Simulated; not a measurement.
# The network of 61SiO₂–18Al₂O₃–16Na₂O–5SnO₂ (mol %) glass

A 61SiO₂–18Al₂O₃–16Na₂O–5SnO₂ (mol %) glass at 2.55 g/cm³. 148 atoms were melted at 4000 K with the pair potential of Pedone and co-workers (2006) and cooled to 300 K at 25 K/ps. After that cell and atoms were relaxed with RPBE, which took the density from 2.74 to 2.55 g/cm³.

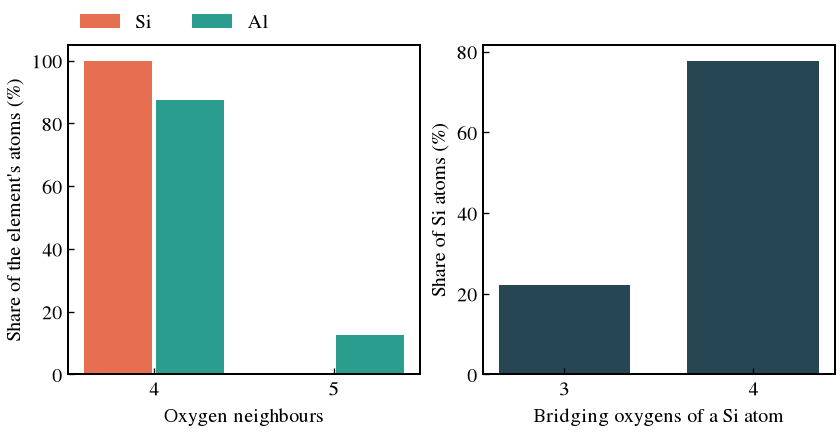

All 27 Si atoms have four oxygen neighbours. Of the 16 Al atoms 14 have four oxygen neighbours and 2 have five. Bonds to Na and Sn aren't counted here. An oxygen bridges where it is bound to two or more Si or Al atoms: 81 of the 89 oxygens do, 7 hang on one such atom and 1 on none. On average a Si atom has 3.78 bridging oxygens. Of the 89 pairs of neighbouring units (each a Si or Al atom with its oxygens), 87 share a corner and 2 an edge.

Values given without a source come from calculations.

Measured cost: 9.9 min on 4 threads of Arm Neoverse V2, shared host (cell relaxation, RPBE, Na14Al16Si27Sn2O89, 148 atoms, k-mesh 1×1×1, cutoff 420 eV).
